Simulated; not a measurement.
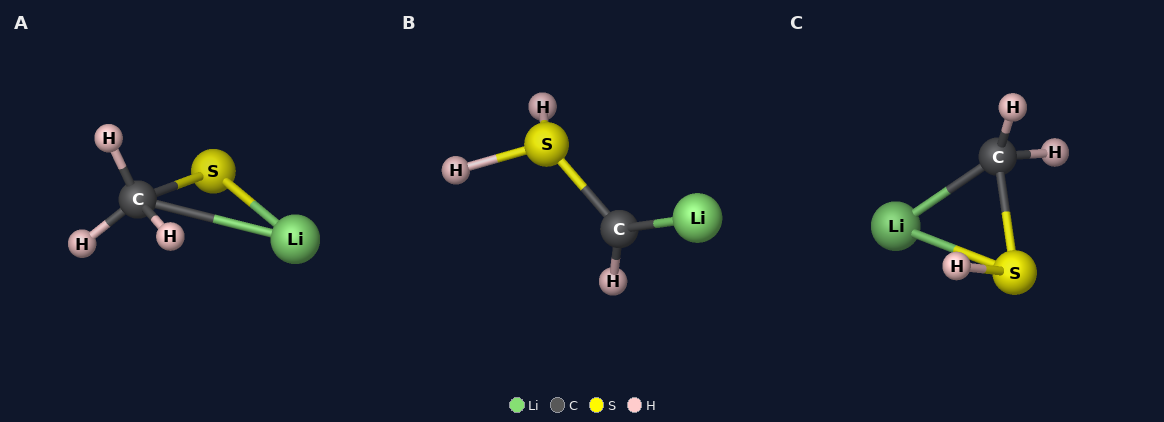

3 stationary structures of one formula. Geometries: PBE0-D4/def2-TZVP. Electronic energies: ωB97M-V/def2-TZVPP, without zero-point energy. No frequency run is at hand to confirm each as a minimum.

Question: Which structure is the most stable?

Answer: A is lowest (Cs); C lies 29.4 kcal/mol above it (C1), B lies 90.9 kcal/mol above it (Cs).

Run times: 3 timed runs behind this (wB97M-V/def2-TZVPP; inputs of 6 atoms) took 6.5 to 7 s of wall time each, on 2 threads of Arm Neoverse V1. The hosts were shared with other jobs. The program was a development build.
